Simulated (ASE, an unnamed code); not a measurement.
# Forces and charges in random wurtzite alloy of AlN and GaN (72 atoms), part 2 of 2

Aim: energy, forces, charges and density of states of random wurtzite alloy of AlN and GaN (72 atoms) at a fixed geometry.

unnamed code; Kohn-Sham DFT, PBEsol, PAW (set soft_2), plane waves.

The cell: 32 Ga, 36 N and 4 Al. The host structure and its lattice constant were typed by rule, without a check against the phase diagram. Sampling is at Γ alone, for a cell whose shortest periodic width is 8 Å.

So far. Step 2 (Plane-wave single point): Mean Löwdin charges: Al +1.10, Ga +0.76, N -0.76 e. The charge on N changes by -0.067 e for each Al neighbour that takes the place of another kind, on average.

## (3) Distances and neighbours

Bonds and neighbours are counted at the geometry of the runs.

Density 5.80 g/cm³, 11.31 Å³ an atom.

g(r), total and by pair (bins of 0.2 Å):

```
r (Å)  total    N-N  N-Ga  N-Al  Ga-Ga  Ga-Al  Al-Al
 1.80   0.25   0.00  0.56  0.00   0.00   0.00   0.00
 2.00   4.52   0.00  8.99  9.55   0.00   0.00   0.00
 2.20   0.00   0.00  0.00  0.00   0.00   0.00   0.00
 2.40   0.00   0.00  0.00  0.00   0.00   0.00   0.00
 2.60   0.00   0.00  0.00  0.00   0.00   0.00   0.00
 2.80   0.00   0.00  0.00  0.00   0.00   0.00   0.00
 3.00   0.01   0.00  0.00  0.00   0.07   0.00   0.00
 3.20   5.77  10.71  0.87  0.86  10.63  10.96   8.15
 3.40   0.00   0.00  0.00  0.00   0.00   0.00   0.00
 3.60   0.52   0.00  1.04  1.00   0.00   0.00   0.00
 3.80   2.40   0.00  4.79  4.83   0.00   0.00   0.00
 4.00   0.00   0.00  0.00  0.00   0.00   0.00   0.00
 4.20   0.00   0.00  0.00  0.00   0.00   0.00   0.00
 4.40   1.18   1.90  0.51  0.68   1.65   2.15   2.02
 4.60   1.49   0.78  2.13  1.97   1.08   0.12   3.96
 4.80   0.98   0.00  1.94  2.09   0.00   0.00   0.00
 5.00   0.71   0.00  1.44  1.29   0.00   0.00   0.00
 5.20   0.34   0.68  0.00  0.00   0.66   0.76   0.00
 5.40   1.25   2.50  0.00  0.00   2.45   2.79   0.00
 5.60   1.43   2.85  0.00  0.00   2.81   3.23   0.00
 5.80   1.16   0.00  2.33  2.31   0.00   0.00   0.00
 6.00   1.66   2.75  0.63  0.55   2.60   2.75   2.19
 6.20   0.22   0.21  0.16  0.24   0.34   0.33   0.00
 6.40   1.31   1.31  1.32  1.33   1.31   1.31   0.99
 6.60   1.77   0.00  3.52  3.67   0.00   0.00   0.00
 6.80   0.33   0.00  0.67  0.53   0.00   0.00   0.00
 7.00   0.58   0.92  0.27  0.27   0.90   0.71   1.63
 7.20   1.13   1.22  1.02  1.01   1.28   1.09   3.19
```

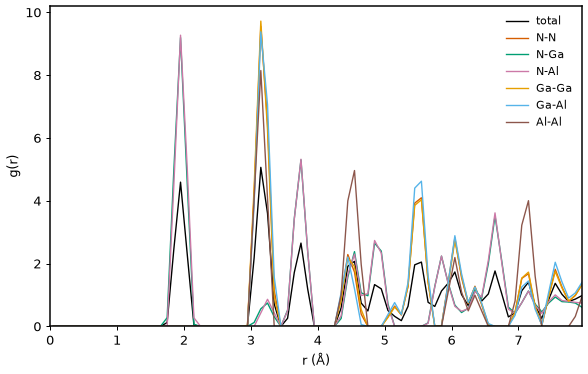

Pair distribution functions, lightly smoothed.

Bonds by pair of elements; cutoffs follow the first minimum of g(r), held within bounds set by covalent radii, and pairs that aren't listed don't count as bonded:

| pair A-B | cutoff (Å) | bonds | mean length (Å) | spread (Å) | shortest (Å) | B about A | A about B |
| --- | --- | --- | --- | --- | --- | --- | --- |
| N-Ga | 2.38 | 128 | 1.94 | 0.026 | 1.87 | 3.56 | 4 |
| N-Al | 2.38 | 16 | 1.94 | 0.022 | 1.90 | 0.444 | 4 |

How many atoms have how many bonded neighbours:

```csv
element,mean,4
Al,4,4
Ga,4,32
N,4,36
```

Bond angles, per cent of each kind in bins of 5°:

```csv
angle (°),N-Ga-N,Ga-N-Ga,Al-N-Ga,N-Al-N
100–105,0.5,0.0,0.0,0.0
105–110,66.1,71.8,56.8,70.8
110–115,33.3,28.2,43.2,29.2
```

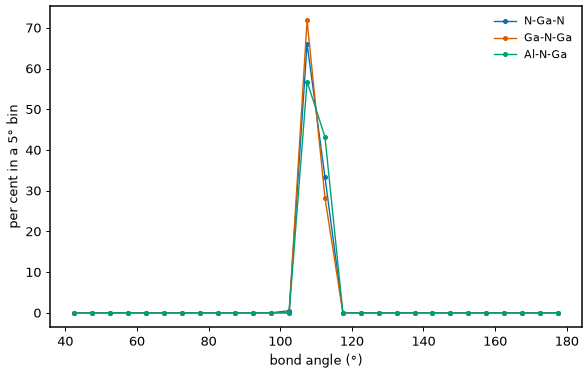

Distributions of the most common bond angles.

Bond angles (no mean is given where the spread exceeds 20°):

```
  angle  count  mean (°)  spread (°)
 N-Ga-N    192       110         1.3
Ga-N-Ga    170       109         1.3
Al-N-Ga     44       110         1.3
 N-Al-N     24       110         1.2
Al-N-Al      2       110         0.1
```

Rings of the network by King's shortest-path rule, up to 12 atoms, one path for each pair of neighbours; H, halogens, alkali and alkaline-earth atoms are left out, and the last column divides by all other atoms, bonded or not:

| ring size (atoms) | rings | per network atom |
| --- | --- | --- |
| 6 | 142 | 1.97 |

First main peaks of g(r), for some of the pairs, lie near 3.18 Å (N-N), 1.94 Å (N-Ga), 1.94 Å (N-Al), 3.17 Å (Ga-Ga) and 3.18 Å (Ga-Al). Counting bonds as in the table, all Al atoms have 4, all Ga atoms have 4 and all N atoms have 4 bonded neighbours. The N-Ga-N angle averages 110° with a spread of 1.3°. All rings counted have 6 atoms.

A closer look about Ga69, which bears the longest force: 18 atoms, nearest first, numbered in the order of the input, with positions taken from that point.

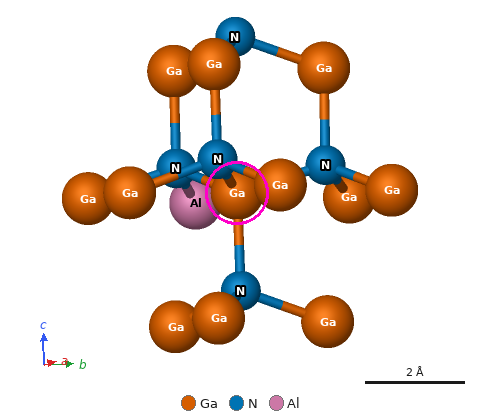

The atoms of the table, within 3.3 Å (arrows a, b, c point along x, y, z); some may hide others; the central atom is ringed.

```
atom      x      y      z  distance (Å)  bonds  Löwdin charge (e)     Fx     Fy  Fz (eV/Å)
Ga69   0.00   0.00   0.00          0.00      4               0.77  -0.40   1.16      -0.86
 N62   1.57  -0.85   0.61          1.88      4              -0.73  -0.24  -1.03       0.16
 N38  -1.60  -0.82   0.60          1.89      4              -0.80  -0.96  -0.45       0.02
 N70   0.00   1.88   0.56          1.96      4              -0.73  -0.44   0.03       0.60
 N68  -0.01   0.04  -1.98          1.98      4              -0.73  -0.31  -0.21       0.18
Ga63   1.54  -0.88   2.54          3.10      4               0.76   0.30  -0.03       0.40
Ga21   3.11   0.02   0.00          3.11      4               0.76   1.02   0.59      -0.58
Ga61   1.55  -2.71  -0.06          3.13      4               0.77   0.16   0.09       0.37
Ga37  -1.60  -2.69  -0.01          3.13      4               0.76  -0.32  -0.08       0.10
Ga39  -1.58  -0.84   2.57          3.13      4               0.75  -0.95  -0.45      -0.43
Ga71  -0.04   1.89   2.54          3.17      4               0.75   0.47   0.11      -0.08
Ga59   1.54  -0.89  -2.62          3.17      4               0.76   0.34   0.30       0.15
 N72  -0.05   0.04   3.18          3.18      4              -0.73   0.82   0.58       0.35
Ga35  -1.61  -0.90  -2.62          3.20      4               0.76  -0.25   0.84       0.30
Ga67  -0.03   1.86  -2.62          3.21      4               0.77  -0.11   0.11       0.15
Al45  -3.21   0.04  -0.03          3.21      4               1.11  -0.06   0.26      -0.01
 Ga5   1.57   2.81  -0.04          3.22      4               0.76   0.02   0.01       0.06
Ga53  -1.62   2.83   0.00          3.27      4               0.76   0.10  -0.39      -0.30
```

The column of bonds counts only the pairs N-Ga within 2.38 Å, N-Al within 2.38 Å; other neighbours, such as metal atoms beside each other in a compound, aren't counted, and periodic images can show an atom twice.

## (4) Results

* free energy per atom: -1882.6179 eV/atom
* density: 5.8 g/cm³
* pressure: -0.05492 GPa
* r.m.s. force component: 0.44 eV/Å
* gap (highest filled to lowest empty level): 2.022 eV
* wall time of the 1 DFT run: 7.1 s

The highest filled and lowest empty levels differ by 2.02 eV at Γ alone; the mesh holds the band edges only if they fold onto it, so the gap at this level can be narrower or closed, while semilocal functionals tend to narrow gaps against experiment. Counting bonds as in the table, all Al atoms have 4, all Ga atoms have 4 and all N atoms have 4 bonded neighbours.

**Limits.** The geometry was built by rule, was displaced at random and isn't relaxed at this level: its force components are 0.44 eV/Å r.m.s.

Measured cost: 7.1 s on 8 threads of Arm Neoverse V2, shared host (unnamed code, SCF and DOS, PBEsol, AlGa8N9, 72 atoms, k-mesh 1×1×1, cutoff 420 eV).

[Logs are printed without paths, hosts, clocks, repeated set-up lines and the standing remarks that a program may print on its own settings, such as how far it seeks lower states.]

[Hosts, paths, dates, database ids (printed as entryN), source tags and the programs' standing remarks are cut or masked in the printed files.]
